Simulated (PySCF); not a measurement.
**Run report: Si2H6S, NMR shielding calculation**

The run: NMR shielding calculation of Si2H6S, SMILES [SiH3][SiH2]S. Method and program: GIAO wB97X/pcSseg-1 NMR shielding, non-relativistic, gas phase (PySCF 2.14.0).

The geometry comes from this level: GFN2-xTB. Figures and captions count atoms from 1; the log counts them from 0 in places.

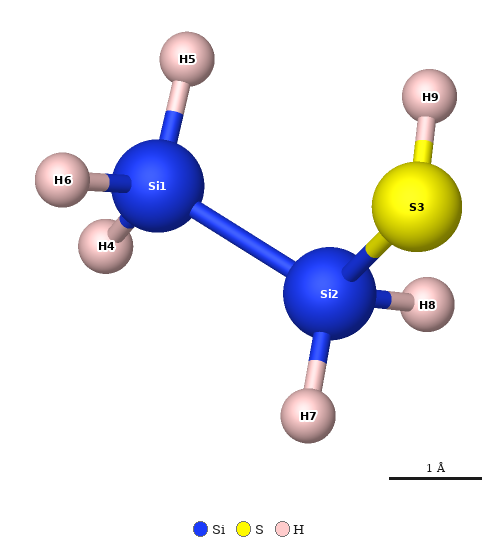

**Figure 1.** The input geometry (ball-and-stick view, seen at a tilt; atoms are numbered from 1 in the order of the input).

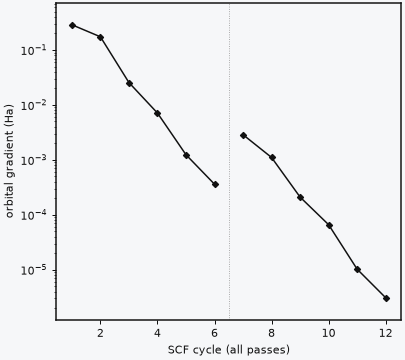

**Figure 2.** Convergence of the self-consistent field: orbital gradient against the SCF cycle. The dotted line marks the change from a coarse to the final integration grid. The first 6 cycles use a coarse grid, the final grid takes over at cycle 7, and the field converges after 12 cycles in all.

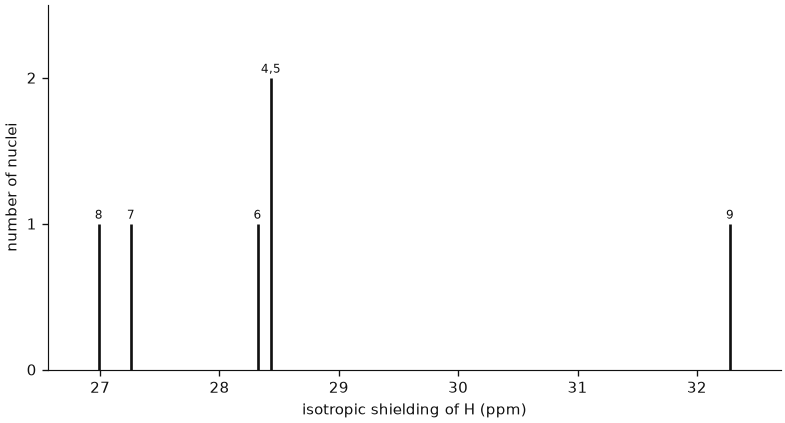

**Figure 3.** Isotropic shieldings of the hydrogen nuclei in this fixed geometry, labelled by atom number; shielding grows to the right, so chemical shift grows to the left. The least shielded is H8 (27.0 ppm), the most shielded H9 (32.3 ppm).

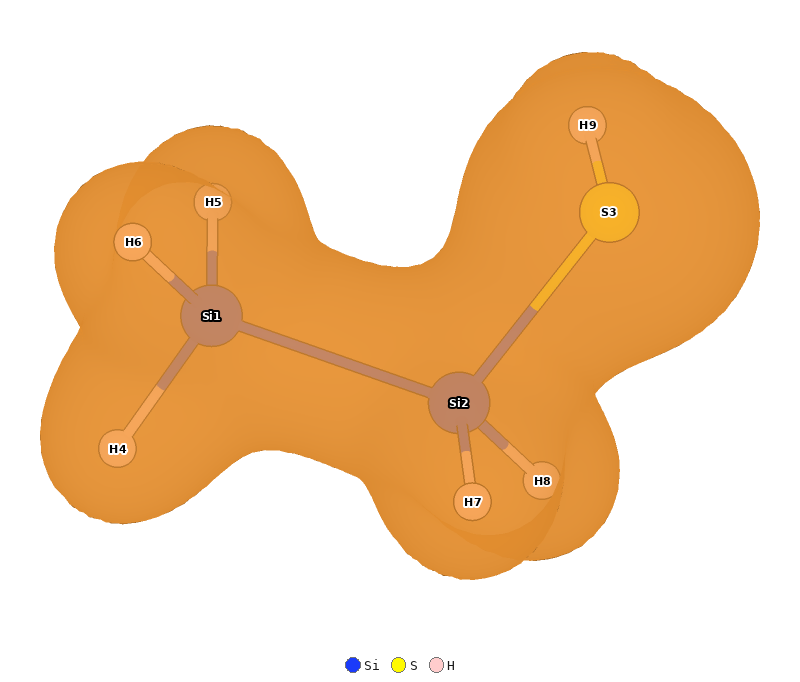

**Figure 4.** Isosurface of the total electron density at 0.2 e/Å³ (orange), seen at a tilt. At this value the surface is in one piece. On the grid the lowest density along these lines, outside the cores, is 0.63 e/Å³ (Si–S, 2.16 Å), 0.67 e/Å³ (Si–Si, 2.31 Å), 1.4 e/Å³ (S–H, 1.32 Å) and 0.82 e/Å³ (Si–H, 1.46 Å).

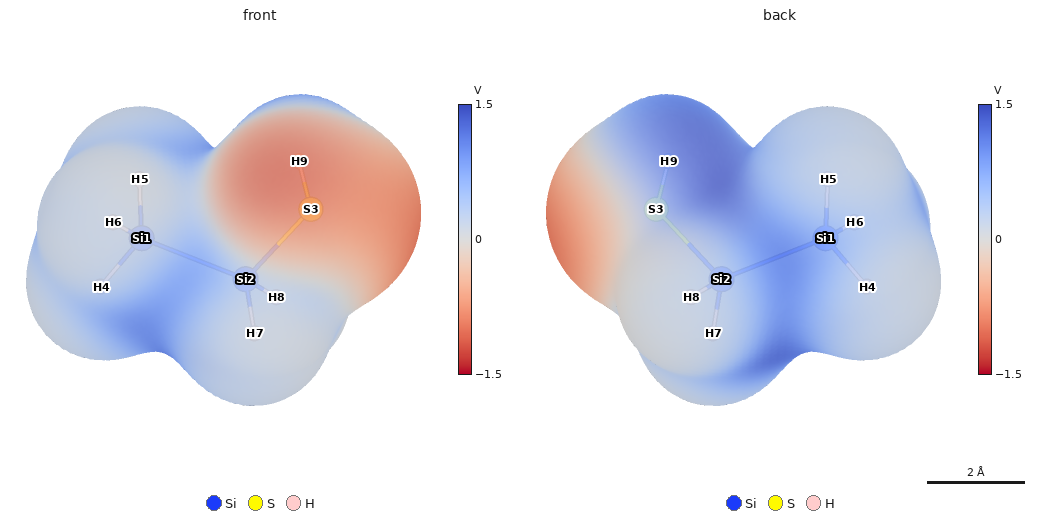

**Figure 5.** The molecular electrostatic potential painted on the density surface at 0.001 e/bohr³, seen face on and from behind; red is negative and blue positive. Its dipole moment is 1.86 D.

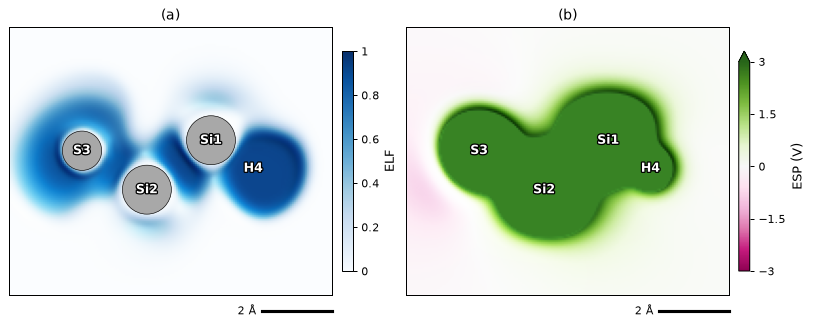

**Figure 6.** (a) ELF; (b) electrostatic potential on the plane of atoms Si2, Si1 and H4. Grey discs, where drawn, cover atomic cores. Si–S (2.16 Å): the ELF peaks at about 0.95 between the atoms (a shared electron pair). Si–H (1.46 Å): the ELF climbs to about 1 towards the hydrogen, as it does in any bond to H.

The input and output of the run follow.

Input file
```
{"job": {"kind": "nmr", "xc": "wB97X", "basis": "pcSseg-1", "pop": true}, "charge": 0, "multiplicity": 1}
Si    -1.299595     0.518133     0.137661
Si     0.533199    -0.862271    -0.160338
S      2.307552    -0.024666     0.752608
H     -2.451613    -0.074423    -0.542098
H     -1.084763     1.851127    -0.436018
H     -1.651066     0.708209     1.545795
H      0.483314    -2.154686     0.513820
H      0.911249    -1.106976    -1.554763
H      2.265284     1.151546     0.145392
```

The first line tells a small driver script what to run in PySCF; the rest is the geometry in Å.

Launched with:
```bash
OMP_NUM_THREADS=1 python <driver script> task.json out
```

The program's output
```
coarse grid: 8592 points
cycle   1  E = -980.6845686317  dE = -1.362e-01  |g| = 2.881e-01  |ddm| = 2.576e+00
cycle   2  E = -980.7087758210  dE = -2.421e-02  |g| = 1.739e-01  |ddm| = 5.730e-01
cycle   3  E = -980.7166101314  dE = -7.834e-03  |g| = 2.554e-02  |ddm| = 2.264e-01
cycle   4  E = -980.7168410018  dE = -2.309e-04  |g| = 7.117e-03  |ddm| = 4.782e-02
cycle   5  E = -980.7168656615  dE = -2.466e-05  |g| = 1.240e-03  |ddm| = 1.809e-02
cycle   6  E = -980.7168666272  dE = -9.657e-07  |g| = 3.607e-04  |ddm| = 4.090e-03
final grid: 67832 points
cycle   7  E = -980.7441783389  dE = -1.919e-05  |g| = 2.872e-03  |ddm| = 1.420e-02
cycle   8  E = -980.7441792868  dE = -9.479e-07  |g| = 1.106e-03  |ddm| = 3.654e-03
cycle   9  E = -980.7441794446  dE = -1.578e-07  |g| = 2.102e-04  |ddm| = 1.042e-03
cycle  10  E = -980.7441794591  dE = -1.449e-08  |g| = 6.610e-05  |ddm| = 4.932e-04
cycle  11  E = -980.7441794609  dE = -1.760e-09  |g| = 1.024e-05  |ddm| = 1.950e-04
cycle  12  E = -980.7441794609  dE = -6.548e-11  |g| = 3.094e-06  |ddm| = 4.023e-05
converged SCF energy = -980.7441794609

GIAO shielding tensors (ppm)
atom      isotropic    diamagn.    paramagn.     s11        s22        s33       span
  0 Si     467.440     879.727    -412.287    451.339    467.668    483.313     31.974
  1 Si     417.125     878.875    -461.751    368.002    423.451    459.921     91.918
  2 S      795.141    1057.290    -262.149    692.956    726.885    965.583    272.626
  3 H       28.430      29.039      -0.609     24.960     25.864     34.467      9.507
  4 H       28.432      29.535      -1.103     25.156     26.632     33.508      8.352
  5 H       28.319      29.108      -0.789     25.098     26.164     33.694      8.596
  6 H       27.258      28.857      -1.600     23.522     25.600     32.652      9.130
  7 H       26.989      29.029      -2.040     22.215     25.782     32.970     10.755
  8 H       32.278      31.513       0.765     23.820     28.939     44.075     20.255
```

Summary

| quantity | value |
| --- | --- |
| outcome | converged |
| total energy | −980.744179 hartree |
| HOMO | −9.59 eV |
| LUMO | 1.48 eV |
| dipole moment | 1.86 D |
| isotropic shielding, Si | 417.1 to 467.4 ppm |
| isotropic shielding, S | 795.1 ppm |
| isotropic shielding, H | 27.0 to 32.3 ppm |
| hardware | 1 CPU thread, shared host |
| wall time | 9.7 s |
| peak memory | 0.47 GiB |

Notes

Settings chosen away from the usual ones: wB97X/pcSseg-1.

Hardware: one thread of Arm Neoverse V2. The machine was shared with other jobs.
